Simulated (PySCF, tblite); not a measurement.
# C5H10B2FN: geometry, infrared bands and NMR shifts

Wanted: the infrared bands and NMR shifts of C5H10B2FN (`BN(CBF)CC#CC`), by calculation.

Computed with tblite 0.8.0 and PySCF 2.14.0, with density-fitted response routines of our own, on a single molecule in the gas phase. Atoms are numbered from 0 throughout.

## (1) The starting structure

19 atoms, charge 0, multiplicity 1; geometry from: force field or distance geometry start.

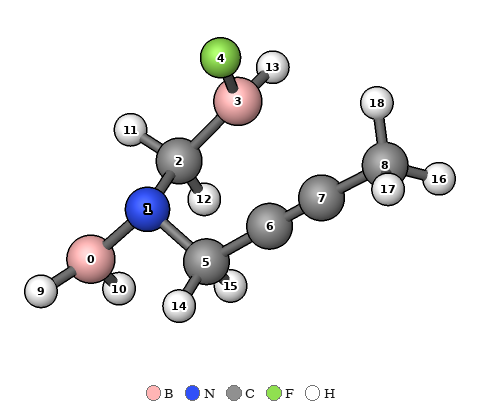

The starting geometry (boron pink, nitrogen blue, carbon grey, fluorine green, hydrogen white), atoms numbered; sticks join atoms by distance.

## (2) Optimising the geometry with GFN2-xTB

The job: settings as JSON, then the geometry in Å.

```
{"job": {"kind": "relax", "xc": "GFN2-xTB", "basis": "xTB"}, "charge": 0, "multiplicity": 1}
B     -2.283300    -1.911100     0.410300
N     -1.258600    -0.795400     0.700300
C     -1.690900     0.301800    -0.126000
B     -0.805900     1.608800     0.043500
F     -0.437200     2.094100     1.379200
C     -0.030900    -1.300100     0.117100
C      1.093500    -0.369600     0.211200
C      2.033600     0.381100     0.297200
C      3.180900     1.266600     0.375400
H     -2.469500    -2.816600     1.133900
H     -2.405200    -2.116300    -0.762400
H     -2.736600     0.533700     0.188900
H     -1.684400    -0.089200    -1.160500
H     -1.015900     2.477000    -0.751100
H      0.187400    -2.264300     0.617900
H     -0.203600    -1.449800    -0.958400
H      3.633900     1.446400    -0.601800
H      3.977600     0.793500     1.006000
H      2.905200     2.218500     0.902200
```

Launch:

```
$ OMP_NUM_THREADS=1 python probes_run.py task.json out
```

This one command runs all jobs of the session in turn.

Log:

```text
step      E/eV     max force
  0    -703.54650    3.455
  1    -703.98764    2.107
  2    -704.11392    3.925
  3    -704.25427    2.057
  4    -704.29420    2.230
  5    -704.38653    0.555
  6    -704.44136    0.473
  7    -704.46430    0.405
  8    -704.51148    0.489
  9    -704.55202    0.508
 10    -704.59786    0.509
 11    -704.64149    0.626
 12    -704.70621    0.688
 13    -704.80009    0.771
 14    -704.90745    0.920
 15    -705.01221    0.869
 16    -705.09699    1.233
 17    -705.19988    0.877
 18    -705.29667    0.831
 19    -705.41792    0.548
 20    -705.46255    0.577
 21    -705.52481    0.644
 22    -705.56397    0.785
 23    -705.62460    0.555
 24    -705.67711    0.366
 25    -705.69968    0.438
 26    -705.72943    0.418
 27    -705.75719    0.337
 28    -705.77953    0.299
 29    -705.79425    0.298
 30    -705.80516    0.326
 31    -705.81759    0.244
 32    -705.82929    0.249
 33    -705.83827    0.232
 34    -705.84649    0.204
 35    -705.85546    0.251
 36    -705.86391    0.297
 37    -705.87309    0.324
 38    -705.88203    0.276
 39    -705.89121    0.263
 40    -705.89920    0.236
 41    -705.90478    0.170
 42    -705.90868    0.176
 43    -705.91264    0.165
 44    -705.91757    0.196
 45    -705.92325    0.201
 46    -705.92828    0.176
 47    -705.93263    0.213
 48    -705.93769    0.239
 49    -705.94428    0.219
 50    -705.95087    0.180
 51    -705.95559    0.175
 52    -705.95879    0.152
 53    -705.96205    0.143
 54    -705.96599    0.119
 55    -705.96957    0.118
 56    -705.97225    0.135
 57    -705.97489    0.124
 58    -705.97860    0.144
 59    -705.98340    0.144
 60    -705.98788    0.131
 61    -705.99131    0.153
 62    -705.99389    0.114
 63    -705.99626    0.107
 64    -705.99870    0.112
 65    -706.00079    0.106
 66    -706.00259    0.115
 67    -706.00473    0.112
 68    -706.00706    0.105
 69    -706.00895    0.085
 70    -706.01005    0.077
 71    -706.01082    0.074
 72    -706.01161    0.068
 73    -706.01254    0.074
 74    -706.01331    0.061
 75    -706.01381    0.057
 76    -706.01417    0.048
 77    -706.01456    0.043
 78    -706.01501    0.041
 79    -706.01544    0.050
 80    -706.01576    0.041
 81    -706.01600    0.030
 82    -706.01623    0.046
 83    -706.01648    0.047
 84    -706.01672    0.032
 85    -706.01695    0.033
 86    -706.01719    0.036
 87    -706.01745    0.047
 88    -706.01775    0.047
 89    -706.01804    0.042
 90    -706.01829    0.032
 91    -706.01846    0.032
 92    -706.01863    0.033
 93    -706.01886    0.033
 94    -706.01921    0.051
 95    -706.01967    0.060
 96    -706.02013    0.059
 97    -706.02051    0.041
 98    -706.02089    0.048
 99    -706.02140    0.056
100    -706.02212    0.080
101    -706.02285    0.085
102    -706.02335    0.049
103    -706.02364    0.033
104    -706.02391    0.038
105    -706.02421    0.046
106    -706.02455    0.050
107    -706.02479    0.112
108    -706.02503    0.088
109    -706.02528    0.060
110    -706.02569    0.042
111    -706.02583    0.034
112    -706.02599    0.023
113    -706.02609    0.021
114    -706.02622    0.026
115    -706.02634    0.033
116    -706.02650    0.031
117    -706.02671    0.031
118    -706.02696    0.032
119    -706.02720    0.034
120    -706.02740    0.027
121    -706.02755    0.029
122    -706.02767    0.028
123    -706.02777    0.027
124    -706.02787    0.023
125    -706.02798    0.022
126    -706.02812    0.025
127    -706.02829    0.032
128    -706.02851    0.048
129    -706.02884    0.050
130    -706.02928    0.043
131    -706.02965    0.030
132    -706.02981    0.024
133    -706.02989    0.025
134    -706.02996    0.025
135    -706.03004    0.023
136    -706.03013    0.023
137    -706.03020    0.020
138    -706.03029    0.023
139    -706.03042    0.030
140    -706.03060    0.040
141    -706.03078    0.034
142    -706.03089    0.023
143    -706.03093    0.012
144    -706.03096    0.013
145    -706.03098    0.014
146    -706.03101    0.012
147    -706.03104    0.015
148    -706.03108    0.015
149    -706.03112    0.013
150    -706.03114    0.009
```

Along the way: (not every step is listed)

```
step  energy from step 0 (eV)  largest force (eV/Å)
   0                   0.0000                3.4553
   1                  -0.4411                2.1075
   2                  -0.5674                3.9247
   3                  -0.7078                2.0574
   4                  -0.7477                2.2298
   5                  -0.8400                0.5552
   6                  -0.8949                0.4734
   7                  -0.9178                0.4052
   8                  -0.9650                0.4887
  21                  -1.9783                0.6444
  34                  -2.3000                0.2044
  47                  -2.3861                0.2130
  60                  -2.4414                0.1306
  73                  -2.4660                0.0739
  86                  -2.4707                0.0364
  99                  -2.4749                0.0561
 112                  -2.4795                0.0228
 125                  -2.4815                0.0223
 138                  -2.4838                0.0226
 145                  -2.4845                0.0136
 146                  -2.4845                0.0124
 147                  -2.4845                0.0149
 148                  -2.4846                0.0154
 149                  -2.4846                0.0128
 150                  -2.4846                0.0091
```

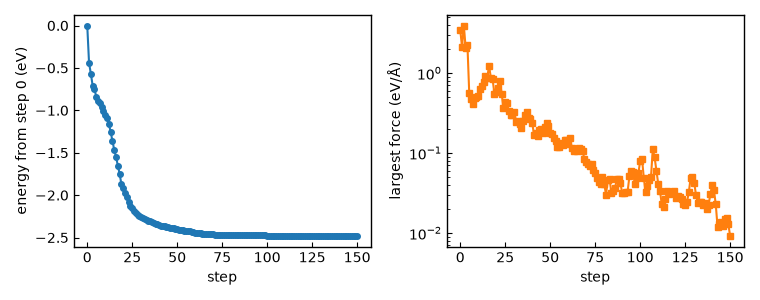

Energy and largest force along the relaxation.

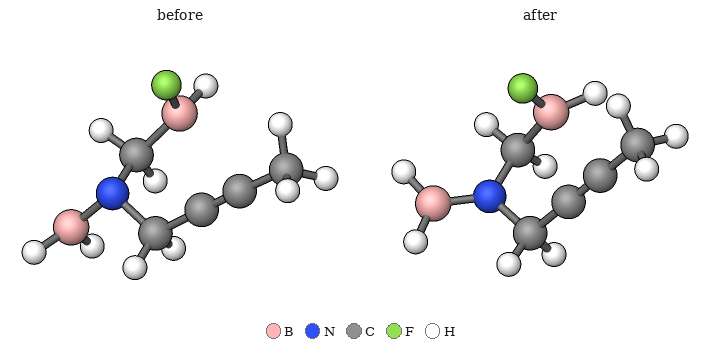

The geometry before (left) and after (right).

Close pairs (by a distance rule), those that changed most:

| bond | before (Å) | after (Å) | change (Å) |
| --- | --- | --- | --- |
| B0–N1 | 1.542 | 1.375 | -0.168 |
| B3–F4 | 1.468 | 1.326 | -0.142 |
| C8–H18 | 1.122 | 1.089 | -0.033 |
| C8–H17 | 1.121 | 1.090 | -0.031 |
| B0–H10 | 1.197 | 1.171 | -0.025 |
| C2–H11 | 1.116 | 1.093 | -0.024 |
| B3–H13 | 1.196 | 1.176 | -0.019 |
| N1–C2 | 1.440 | 1.458 | +0.018 |

The end geometry stands in the next job.

## (3) Harmonic vibrations with GFN2-xTB

The job: settings as JSON, then the geometry in Å.

```
{"job": {"kind": "ir", "xc": "GFN2-xTB", "basis": "xTB"}, "charge": 0, "multiplicity": 1}
B     -2.181521    -1.721234     0.844938
N     -1.295601    -1.044901     0.040006
C     -1.523271     0.259985    -0.569902
B     -0.544757     1.388548     0.011764
F     -0.583516     1.639180     1.313018
C      0.043551    -1.508278    -0.273243
C      1.023913    -0.476813     0.030772
C      1.825571     0.386208     0.283342
C      2.808168     1.391308     0.614608
H     -1.859168    -2.748592     1.311330
H     -3.246735    -1.271529     1.032255
H     -2.555255     0.551795    -0.361344
H     -1.429932     0.162728    -1.660158
H     -0.044160     2.215484    -0.658577
H      0.263753    -2.410361     0.302648
H      0.113763    -1.749818    -1.347090
H      3.093029     1.949253    -0.276751
H      3.692986     0.916490     1.037855
H      2.389377     2.079797     1.347396
```

Log:

```text
mode    cm-1     km/mol
  1      44.3      1.39
  2      72.0      0.12
  3      82.3      4.73
  4      90.4      0.34
  5     146.5      5.70
  6     217.1     28.13
  7     226.5     51.68
  8     266.5      2.08
  9     302.5      0.09
 10     307.6      0.53
 11     376.7      2.14
 12     384.0      3.98
 13     456.2      1.98
 14     512.8      1.22
 15     563.8      6.66
 16     729.5     71.39
 17     794.2     14.61
 18     809.2      1.86
 19     848.7    109.30
 20     869.6    145.50
 21     890.8      1.67
 22     923.2     26.18
 23     960.5      3.87
 24    1018.7      8.56
 25    1031.5      5.99
 26    1042.9     36.40
 27    1120.6      2.78
 28    1144.7      6.86
 29    1194.4     34.34
 30    1199.8      8.78
 31    1220.9     60.54
 32    1246.2    257.33
 33    1287.0     12.76
 34    1301.0      6.34
 35    1384.0      6.45
 36    1434.1      1.26
 37    1444.6      6.71
 38    1447.7      7.51
 39    1461.9     10.28
 40    1495.2    103.24
 41    2371.7     40.81
 42    2582.9    166.77
 43    2599.2    176.36
 44    2630.9    188.97
 45    2834.9     51.44
 46    2893.6     79.17
 47    2968.8     19.35
 48    2979.3     20.30
 49    3007.4     17.40
 50    3010.3     18.74
 51    3017.9     10.02
```

The strongest bands and the atoms that carry them (share of the mass-weighted mode):

```csv
cm⁻¹,km/mol,atoms
849,109.3,"H9 37 %, H10 36 %, B0 25 %"
870,145.5,"C2 25 %, H11 15 %, H13 13 %, B3 12 %"
1246,257.3,"B3 60 %, F4 17 %"
1495,103.2,"N1 53 %, B0 32 %"
2583,166.8,H13 92 %
2599,176.4,"H9 77 %, H10 17 %"
2631,189.0,"H10 75 %, H9 15 %, B0 11 %"
2894,79.2,H12 93 %
```

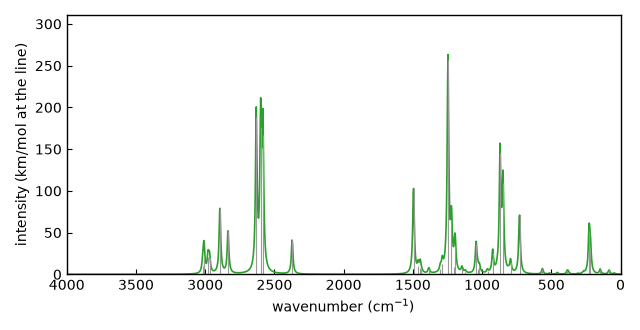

The infrared spectrum from these modes, unscaled. Lines are broadened to a width of 14 cm⁻¹ (Lorentzian).

## (4) Shielding tensors: PBE0/pcSseg-1

The job, as its differences from that of step 3:

```diff
@@ -1,2 +1,2 @@
-{"job": {"kind": "ir", "xc": "GFN2-xTB", "basis": "xTB"}, "charge": 0, "multiplicity": 1}
+{"job": {"kind": "nmr", "xc": "PBE0", "basis": "pcSseg-1"}, "charge": 0, "multiplicity": 1}
 B     -2.181521    -1.721234     0.844938
```

Level: GIAO PBE0/pcSseg-1 NMR shielding, non-relativistic, gas phase.

Log:

```text
coarse grid: 15952 points
cycle   1  E = -400.2190449356  dE =  1.083e+00  |g| = 5.495e-01  |ddm| = 4.275e+00
cycle   2  E = -400.2011071097  dE =  1.794e-02  |g| = 7.041e-01  |ddm| = 1.154e+00
cycle   3  E = -400.2798274358  dE = -7.872e-02  |g| = 9.967e-02  |ddm| = 6.254e-01
cycle   4  E = -400.2814444670  dE = -1.617e-03  |g| = 3.663e-02  |ddm| = 1.050e-01
cycle   5  E = -400.2816611878  dE = -2.167e-04  |g| = 2.123e-02  |ddm| = 4.728e-02
cycle   6  E = -400.2817639459  dE = -1.028e-04  |g| = 4.860e-03  |ddm| = 1.828e-02
cycle   7  E = -400.2817695262  dE = -5.580e-06  |g| = 8.468e-04  |ddm| = 4.855e-03
final grid: 154776 points
cycle   8  E = -400.3359574922  dE = -6.428e-05  |g| = 7.748e-03  |ddm| = 5.516e-02
cycle   9  E = -400.3359542547  dE =  3.238e-06  |g| = 8.729e-03  |ddm| = 1.795e-02
cycle  10  E = -400.3359722586  dE = -1.800e-05  |g| = 1.698e-03  |ddm| = 9.288e-03
cycle  11  E = -400.3359728773  dE = -6.187e-07  |g| = 3.829e-04  |ddm| = 1.377e-03
cycle  12  E = -400.3359729015  dE = -2.420e-08  |g| = 2.098e-04  |ddm| = 4.001e-04
cycle  13  E = -400.3359729116  dE = -1.009e-08  |g| = 5.382e-05  |ddm| = 1.812e-04
cycle  14  E = -400.3359729123  dE = -6.355e-10  |g| = 9.707e-06  |ddm| = 5.052e-05
converged SCF energy = -400.3359729123

GIAO shielding tensors (ppm)
atom      isotropic    diamagn.    paramagn.     s11        s22        s33       span
  0 B       64.004     196.878    -132.874     34.564     50.340    107.109     72.544
  1 N       99.449     326.289    -226.840    -11.552    120.439    189.462    201.014
  2 C      133.671     253.527    -119.856    113.037    121.649    166.329     53.292
  3 B       61.168     188.644    -127.476     19.856     68.489     95.159     75.303
  4 F      248.500     471.549    -223.048     80.040    160.741    504.720    424.681
  5 C      136.326     248.637    -112.311    112.920    124.562    171.497     58.577
  6 C       93.509     266.920    -173.411      8.951     15.612    255.964    247.013
  7 C       83.666     266.427    -182.761     -2.743     21.895    231.846    234.589
  8 C      181.731     253.516     -71.785    173.174    174.822    197.197     24.022
  9 H       27.125      31.197      -4.072     24.722     26.661     29.991      5.269
 10 H       27.149      31.316      -4.167     24.801     26.627     30.018      5.217
 11 H       28.494      31.410      -2.915     25.479     27.316     32.688      7.209
 12 H       28.887      31.680      -2.793     25.803     26.856     34.003      8.200
 13 H       26.407      31.769      -5.362     24.492     26.652     28.076      3.584
 14 H       27.285      30.131      -2.846     22.825     26.872     32.159      9.333
 15 H       27.735      29.742      -2.008     22.830     27.098     33.276     10.447
 16 H       29.617      28.700       0.917     24.594     27.723     36.535     11.941
 17 H       29.530      26.931       2.599     24.277     27.307     37.005     12.728
 18 H       29.477      30.265      -0.788     24.184     28.825     35.421     11.237
```

Wall time 81 s (1 thread of Arm Neoverse N1, shared host); peak memory 0.92 GiB.

The references, computed at this level on geometries of the same kind, shield at (ppm): ¹H TMS 31.72, ¹³C TMS 186.9, ¹⁹F CFCl3 170.9, ¹⁵N NH3 267.7, ¹¹B BF3·OEt2 100.1. Their shielding less the atom's gives the shift. The references are single molecules in the gas phase, so shifts against H2O, NH3, PH3, H3PO4 or CFCl3 are not on the usual liquid scales and can be off by tens of ppm. Atoms listed in one row are averaged.

```
        atoms                                    environment  σ (ppm)  δ (ppm)  δ scaled to CDCl3
           C7                                  alkyne carbon     83.7    103.3               98.9
           C6                                  alkyne carbon     93.5     93.4               89.3
           C2                      sp3 CH2 bonded to B and N    133.7     53.3               50.1
           C5                propargylic sp3 CH2 bonded to N    136.3     50.6               47.5
           C8                      propargylic methyl carbon    181.7      5.2                3.2
          H13             hydrogen on a boron bonded to C, F    26.41     5.31                  –
      H9, H10                hydrogen on a boron bonded to N    27.14     4.58                  –
     H14, H15  hydrogen on a propargylic sp3 CH2 bonded to N    27.51     4.21               4.07
     H11, H12       hydrogen on an sp3 CH2 bonded to B and N    28.69     3.03               2.96
H16, H17, H18        hydrogen on a propargylic methyl carbon    29.54     2.18               2.16
           B3                        boron bonded to C, F, H     61.2     38.9                  –
           B0                         boron bonded to N, 2 H     64.0     36.1                  –
           N1                      nitrogen bonded to 2 C, B     99.4    168.3                  –
           F4                           fluorine bonded to B    248.5    -77.6                  –
```

The scaled column applies a straight-line fit of computed shieldings to shifts measured in CDCl3, and one for carbons that bear F (root-mean-square error 0.16 ppm for H, 1.9 ppm for C).

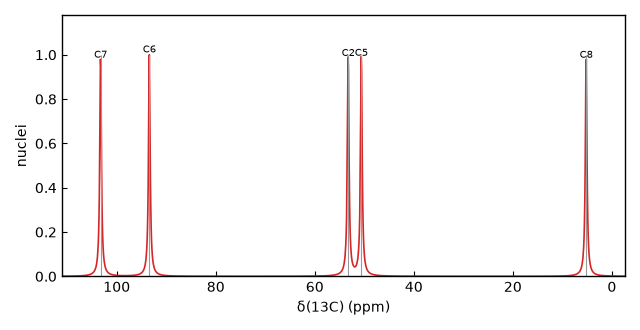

¹³C lines at the computed shifts, without couplings. Lines are broadened to a width of 0.39 ppm (Lorentzian).

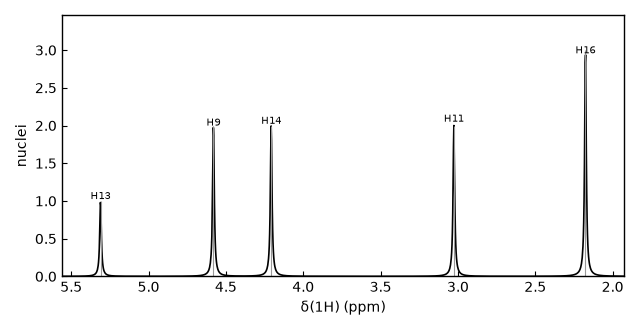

¹H lines at the computed shifts, without couplings. Lines are broadened to a width of 0.01 ppm (Lorentzian).

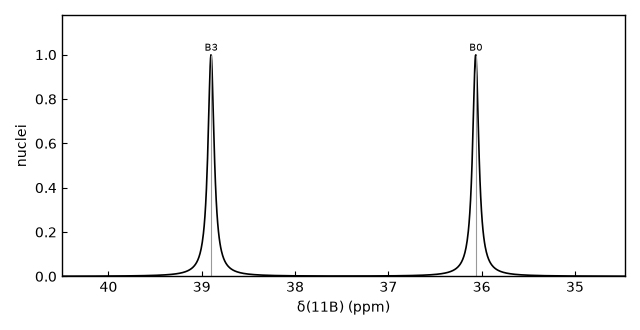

¹¹B lines at the computed shifts, without couplings. Lines are broadened to a width of 0.08 ppm (Lorentzian).

The run also stored atomic charges by several schemes (e):

| atoms | Mulliken | IAO | Hirshfeld | ESP fit |
| --- | --- | --- | --- | --- |
| B0 | 0.15 | -0.06 | 0.08 | 0.04 |
| N1 | -0.62 | -0.18 | -0.09 | 0.15 |
| C2 | -0.20 | -0.32 | -0.10 | -0.57 |
| B3 | 0.54 | 0.37 | 0.18 | 0.59 |
| F4 | -0.30 | -0.32 | -0.14 | -0.28 |
| C5 | 0.12 | -0.15 | 0.00 | -0.37 |
| C6 | -0.18 | -0.06 | -0.04 | -0.06 |
| C7 | -0.24 | 0.01 | -0.01 | 0.04 |
| C8 | -0.18 | -0.44 | -0.09 | -0.48 |

Mulliken charges:

B0 0.15; N1 -0.62; C2 -0.20; B3 0.54; F4 -0.30; C5 0.12; C6 -0.18; C7 -0.24; C8 -0.18; H9 -0.04; H10 -0.03; H11 0.14; H12 0.12; H13 -0.07; H14 0.16; H15 0.15; H16 0.16; H17 0.16; H18 0.16

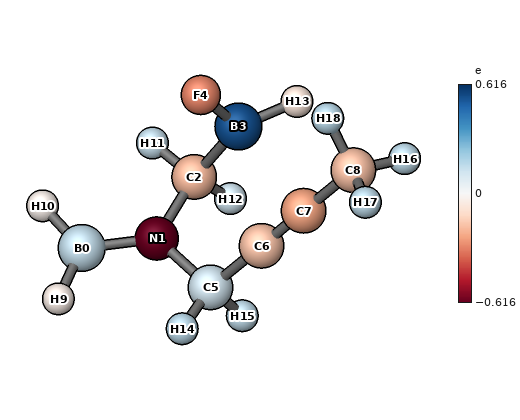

Mulliken charges, as colours on the atoms.

Mayer bond orders: B0–N1 1.36, N1–C2 0.92, C2–B3 0.93, B3–F4 1.10, N1–C5 0.96, C5–C6 1.07, C6–C7 2.50, C7–C8 1.23.

The fields below are evaluated on a grid from the run's orbitals.

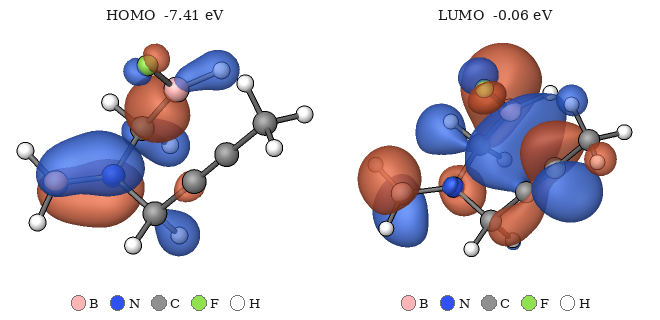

PBE0/pcSseg-1 orbitals near the gap, drawn at the value that encloses 70 % of each; the two colours are the two signs.

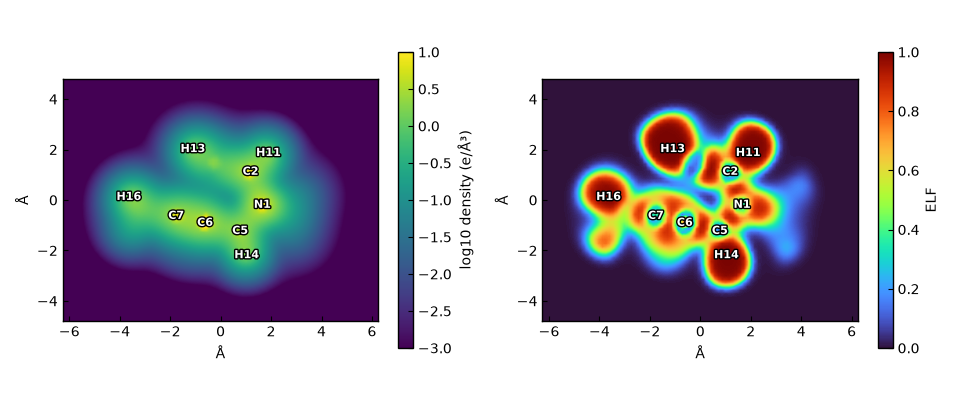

Density (left) and ELF (right) in a plane through or near 9 of the atoms.

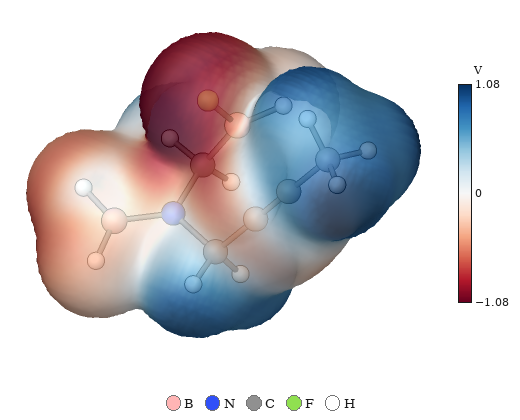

The potential that a unit positive charge feels on the 0.002 e/bohr³ surface, from -1.07 V near F4 to 1.08 V near H17.

## (5) Results

```
                                                              quantity                             value
                             strongest single infrared mode (GFN2-xTB)             1246 cm⁻¹, 257 km/mol
                                          zero-point energy (GFN2-xTB)                     90.4 kcal/mol
                                ¹³C shifts against TMS (PBE0/pcSseg-1)  103.3, 93.4, 53.3, 50.6, 5.2 ppm
¹H shifts against TMS (PBE0/pcSseg-1, means over atoms taken as alike)  5.31, 4.58, 4.21, 3.03, 2.18 ppm
                           ¹¹B shifts against BF3·OEt2 (PBE0/pcSseg-1)                    38.9, 36.1 ppm
                                ¹⁵N shifts against NH3 (PBE0/pcSseg-1)                         168.3 ppm
                              ¹⁹F shifts against CFCl3 (PBE0/pcSseg-1)                         -77.6 ppm
                                 surface potential, least and greatest                -1.07 V and 1.08 V
```

Over 150 steps the energy fell by 2.485 eV; of the close pairs, B0–N1 changed most, 1.542 to 1.375 Å. No mode is imaginary among the 51: a minimum at this level. The strongest single mode, at 1246 cm⁻¹, moves mainly B3. Unscaled tight-binding wavenumbers are off by several per cent, some by more. Its intensities can rank the bands wrongly. At PBE0/pcSseg-1: The widest tensor belongs to F4: span 425 ppm, with a paramagnetic part of -223 ppm.
